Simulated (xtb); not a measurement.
# Frequency calculation of PO

System: PO (Phosphorus monoxide), multiplicity 2.
Method: GFN2-xTB (xtb 6.7.1 later snapshot).

The geometry was optimised with GFN2-xTB.

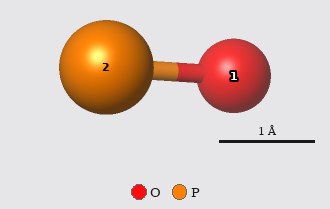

Figure 1. The input geometry (ball-and-stick view, seen at a tilt; atoms are numbered from 1 in the order of the input).

### Input (geom.xyz)
```
2
Phosphorus monoxide
O      0.000000     0.000000    -0.000048
P      0.000000     0.000000     1.455138
```

### File detailed.inp
```
$symmetry
   desy=0.001
$end
```

Run on 1 thread of Arm Neoverse V1, 24 GiB of memory available, shared host.

Run as:
```bash
xtb geom.xyz --chrg 0 --uhf 1 -I detailed.inp --gfn2 --hess > xtb.out
```

### The program's output
```
* xtb version 6.7.1
   ID    Z sym.   atoms
    1    8 O      1
    2   15 P      2

           -------------------------------------------------
          |                Calculation Setup                |
           -------------------------------------------------

          program call               : xtb geom.xyz --chrg 0 --uhf 1 -I detailed.inp --gfn2 --hess
          coordinate file            : geom.xyz
          omp threads                :                     1

           -------------------------------------------------
          |                 G F N 2 - x T B                 |
           -------------------------------------------------

      * Hamiltonian:
        H0-scaling (s, p, d)           1.850000    2.230000    2.230000
        zeta-weighting                 0.500000
      * Dispersion:
        s8                             2.700000
        a1                             0.520000
        a2                             5.000000
        s9                             5.000000
      * Repulsion:
        kExp                           1.500000    1.000000
        rExp                           1.000000
      * Coulomb:
        alpha                          2.000000
        third order                    shell-resolved
        anisotropic                    true
        a3                             3.000000
        a5                             4.000000
        cn-shift                       1.200000
        cn-exp                         4.000000
        max-rad                        5.000000

          ...................................................
          :                      SETUP                      :
          :.................................................:
          :  # basis functions                  14          :
          :  # atomic orbitals                  13          :
          :  # shells                            5          :
          :  # electrons                        11          :
          :  max. iterations                   250          :
          :  Hamiltonian                  GFN2-xTB          :
          :  restarted?                      false          :
          :  GBSA solvation                  false          :
          :  PC potential                    false          :
          :  electronic temp.          300.0000000     K    :
          :  accuracy                    1.0000000          :
          :  -> integral cutoff          0.2500000E+02      :
          :  -> integral neglect         0.1000000E-07      :
          :  -> SCF convergence          0.1000000E-05 Eh   :
          :  -> wf. convergence          0.1000000E-03 e    :
          :  Broyden damping             0.4000000          :
          :  net charge                          0          :
          :  unpaired electrons                  1          :
          ...................................................

 iter      E             dE          RMSdq      gap      omega  full diag
   1     -6.5159335 -0.651593E+01  0.161E+01    0.00       0.0  T
   2     -6.5855704 -0.696369E-01  0.725E+00    0.00       1.0  T
   3     -6.5858547 -0.284253E-03  0.367E+00    0.00       1.0  T
   4     -6.5859597 -0.105082E-03  0.437E-01    0.00       1.0  T
   5     -6.5859258  0.339590E-04  0.311E-01    0.00       1.0  T
   6     -6.5859436 -0.178278E-04  0.192E-01    0.00       1.0  T
   7     -6.5859671 -0.234543E-04  0.633E-02    0.00       1.1  T
   8     -6.5859712 -0.414138E-05  0.103E-02    0.00       6.9  T
   9     -6.5859713 -0.927299E-07  0.551E-04    0.00     128.3  T
  10     -6.5859713  0.352429E-10  0.202E-04    0.00     350.9  T

   *** convergence criteria satisfied after 10 iterations ***

         #    Occupation            Energy/Eh            Energy/eV
      -------------------------------------------------------------
         1        2.0000           -0.7194173             -19.5763
         2        2.0000           -0.6165400             -16.7769
         3        2.0000           -0.5139519             -13.9853
         4        2.0000           -0.5139519             -13.9853
         5        2.0000           -0.4985338             -13.5658
         6        0.5000           -0.3215714              -8.7504 (HOMO)
         7        0.5000           -0.3215714              -8.7504 (LUMO)
         8                         -0.0804313              -2.1886
         9                         -0.0313293              -0.8525
        10                         -0.0313293              -0.8525
        11                          0.1462014               3.9783
       ...                                ...                  ...
        13                          0.9044132              24.6103
      -------------------------------------------------------------
                  HL-Gap            0.0000000 Eh            0.0000 eV
             Fermi-level           -0.3658120 Eh           -9.9543 eV

 SCC (total)                   0 d,  0 h,  0 min,  0.001 sec
 SCC setup                      ...        0 min,  0.000 sec (  3.410%)
 Dispersion                     ...        0 min,  0.000 sec (  0.982%)
 classical contributions        ...        0 min,  0.000 sec (  0.253%)
 integral evaluation            ...        0 min,  0.000 sec ( 12.199%)
 iterations                     ...        0 min,  0.001 sec ( 64.817%)
 molecular gradient             ...        0 min,  0.000 sec ( 11.040%)
 printout                       ...        0 min,  0.000 sec (  6.487%)

         :::::::::::::::::::::::::::::::::::::::::::::::::::::
         ::                     SUMMARY                     ::
         :::::::::::::::::::::::::::::::::::::::::::::::::::::
         :: total energy              -6.554299366255 Eh    ::
         :: gradient norm              0.000003887149 Eh/a0 ::
         :: HOMO-LUMO gap              0.000000000000 eV    ::
         ::.................................................::
         :: SCC energy                -6.585971300716 Eh    ::
         :: -> isotropic ES            0.014571287395 Eh    ::
         :: -> anisotropic ES          0.005703950518 Eh    ::
         :: -> anisotropic XC          0.000768986625 Eh    ::
         :: -> dispersion             -0.000495638669 Eh    ::
         :: repulsion energy           0.031671934461 Eh    ::
         :: add. restraining           0.000000000000 Eh    ::
         :: total charge               0.000000000000 e     ::
         :::::::::::::::::::::::::::::::::::::::::::::::::::::

           -------------------------------------------------
          |                Numerical Hessian                |
           -------------------------------------------------
step length          :   0.00500
SCC accuracy         :   0.30000
Hessian scale factor :   1.00000
frozen atoms in %    :   0.00000    0
RMS gradient         :   0.00000

writing file <hessian>, containing the non-mass-weighted Hessian matrix in atomic units (Eₕ/Bohr²).

 vibrational frequencies (cm⁻¹)
eigval :        0.00     0.00     0.00     0.00     0.00  1318.62
           -------------------------------------------------
          |                Property Printout                |
           -------------------------------------------------

    * Orbital Energies and Occupations

         #    Occupation            Energy/Eh            Energy/eV
      -------------------------------------------------------------
         1        2.0000           -0.7194181             -19.5764
         2        2.0000           -0.6165406             -16.7769
         3        2.0000           -0.5139530             -13.9854
         4        2.0000           -0.5139530             -13.9854
         5        2.0000           -0.4985344             -13.5658
         6        0.5000           -0.3215714              -8.7504 (HOMO)
         7        0.5000           -0.3215714              -8.7504 (LUMO)
         8                         -0.0804314              -2.1886
Molecule has the following symmetry elements: (Cinf) (sigma)
It seems to be the Cinfv point group
         9                         -0.0313291              -0.8525
        10                         -0.0313291              -0.8525
        11                          0.1462012               3.9783
        12                          0.1462012               3.9783
        13                          0.9044127              24.6103
      -------------------------------------------------------------
                  HL-Gap            0.0000000 Eh            0.0000 eV
             Fermi-level           -0.3658122 Eh           -9.9543 eV

     #   Z          covCN         q      C6AA      α(0)
     1   8          0.808    -0.242    18.776     5.809
     2  15          0.808     0.242   175.188    24.601

 Mol. C6AA /au·bohr⁶  :        302.513190
 Mol. C8AA /au·bohr⁸  :      13713.770145
 Mol. α(0) /au        :         30.409569

Wiberg/Mayer (AO) data.
largest (>0.10) Wiberg bond orders for each atom

 ---------------------------------------------------------------------------
     #   Z sym  total        # sym  WBO       # sym  WBO       # sym  WBO
 ---------------------------------------------------------------------------
     1   8      2.261 --     2      2.261
     2  15      2.261 --     1      2.261
 ---------------------------------------------------------------------------

Topologies differ in total number of bonds
Writing topology from bond orders to xtbtopo.mol

molecular dipole:
                 x           y           z       tot (Debye)
 q only:        0.000       0.000       0.664
   full:        0.000       0.000       0.633       1.610
molecular quadrupole (traceless):
                xx          xy          yy          xz          yz          zz
 q only:       -0.913       0.000      -0.913       0.000       0.000       1.826
  q+dip:       -0.680       0.000      -0.680       0.000       0.000       1.360
   full:        0.074       0.000       0.074      -0.000      -0.000      -0.149

           -------------------------------------------------
          |               Frequency Printout                |
           -------------------------------------------------
 vibrational frequencies (cm⁻¹)
eigval :        0.00     0.00     0.00     0.00     0.00  1318.62
 reduced masses (amu)
    1:     23.49    2:     23.49    3:     23.49    4:     19.15    5:     19.15    6:     19.15
 IR intensities (km·mol⁻¹)
    1:      0.00    2:      0.00    3:      0.00    4:      4.90    5:      4.90    6:    105.67
 Raman intensities (Ä⁴*amu⁻¹)
    1:      0.00    2:      0.00    3:      0.00    4:      0.00    5:      0.00    6:      0.00
 output can be read by thermo (or use thermo option).
 writing <g98.out> molden fake output.
 recommended (thermochemical) frequency scaling factor: 1.0
           -------------------------------------------------
          |             Thermodynamic Functions             |
           -------------------------------------------------

cin symmetry found (for desy threshold:  0.10E-02) used in thermo

          ...................................................
          :                      SETUP                      :
          :.................................................:
          :  # frequencies                           1      :
          :  # imaginary freq.                       0      :
          :  linear?                              true      :
          :  only rotor calc.                    false      :
          :  symmetry                              cin      :
          :  rotational number                       1      :
          :  scaling factor                  1.0000000      :
          :  rotor cutoff                   50.0000000 cm⁻¹ :
          :  imag. cutoff                  -20.0000000 cm⁻¹ :
          :.................................................:

    mode    ω/cm⁻¹     T·S(HO)/kcal·mol⁻¹    T·S(FR)/kcal·mol⁻¹   T·S(vib)
   ------------------------------------------------------------------------
   ------------------------------------------------------------------------

   temp. (K)  partition function   enthalpy   heat capacity  entropy
                                   cal/mol     cal/K/mol   cal/K/mol   J/K/mol
 298.15  VIB   1.00                    6.510      0.139      0.025
         ROT   275.                  592.485      1.987     13.146
         INT   275.                  598.995      2.126     13.171
         TR   0.985E+25             1481.212      4.968     37.466
         TOT                        2080.2073     7.0944    50.6371   211.8656

       T/K    H(0)-H(T)+PV         H(T)/Eh          T*S/Eh         G(T)/Eh
   ------------------------------------------------------------------------
    298.15    0.331502E-02    0.631906E-02    0.240593E-01   -0.177403E-01
   ------------------------------------------------------------------------

         :::::::::::::::::::::::::::::::::::::::::::::::::::::
         ::                  THERMODYNAMIC                  ::
         :::::::::::::::::::::::::::::::::::::::::::::::::::::
         :: total free energy          -6.572039623469 Eh   ::
         ::.................................................::
         :: total energy               -6.554299366296 Eh   ::
         :: zero point energy           0.003004041442 Eh   ::
         :: G(RRHO) w/o ZPVE           -0.020744298615 Eh   ::
         :: G(RRHO) contrib.           -0.017740257173 Eh   ::
         :::::::::::::::::::::::::::::::::::::::::::::::::::::

           -------------------------------------------------
          | TOTAL ENERGY               -6.554299366296 Eh   |
          | TOTAL ENTHALPY             -6.547980303507 Eh   |
          | TOTAL FREE ENERGY          -6.572039623469 Eh   |
          | GRADIENT NORM               0.000001825725 Eh/α |
          | HOMO-LUMO GAP               0.000000000002 eV   |
           -------------------------------------------------

------------------------------------------------------------------------
------------------------------------------------------------------------
 total:
 *  cpu-time:     0 d,  0 h,  0 min,  0.016 sec
 * ratio c/w:     1.000 speedup
 SCF:
 *  cpu-time:     0 d,  0 h,  0 min,  0.001 sec
 * ratio c/w:     1.000 speedup
 analytical hessian:
 *  cpu-time:     0 d,  0 h,  0 min,  0.008 sec
 * ratio c/w:     1.000 speedup
```

### File vibspectrum
```
$vibrational spectrum
#  mode     symmetry     wave number   IR intensity    selection rules
#                         cm**(-1)      (km*mol⁻¹)        IR
     1                       0.00         0.00000          -
     2                       0.00         0.00000          -
     3                       0.00         0.00000          -
     4                       0.00         0.00000          -
     5                       0.00         0.00000          -
     6        a           1318.62       105.67403         YES
$end
```

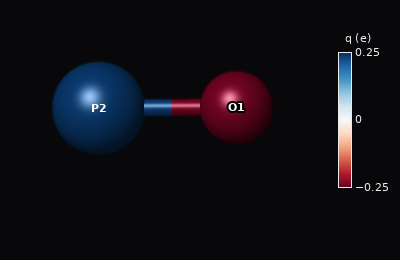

Figure 2. Mulliken charges, as the colour of each atom (ball-and-stick view, seen on its broad side; atoms are numbered from 1 in the order of the input). By element: O −0.24 and P +0.24 e.

### Summary

```csv
quantity,value
outcome,converged
electrons treated,11
total energy,−6.554299 hartree
dispersion energy,−0.000496 hartree
basis functions,14
zero-point energy,0.003004 hartree
dipole moment,1.61 D
"wavenumbers, lowest and highest",1319 cm⁻¹
peak memory,0.072 GiB
```

### Remarks

Settings chosen away from the usual ones: method = gfn2-xtb; task = frequencies; x = {"symmetry_threshold": 0.001}; geo = {"prev": "A"}. The record of the run, not the program, notes: no spin polarisation: high-spin states lie too high.
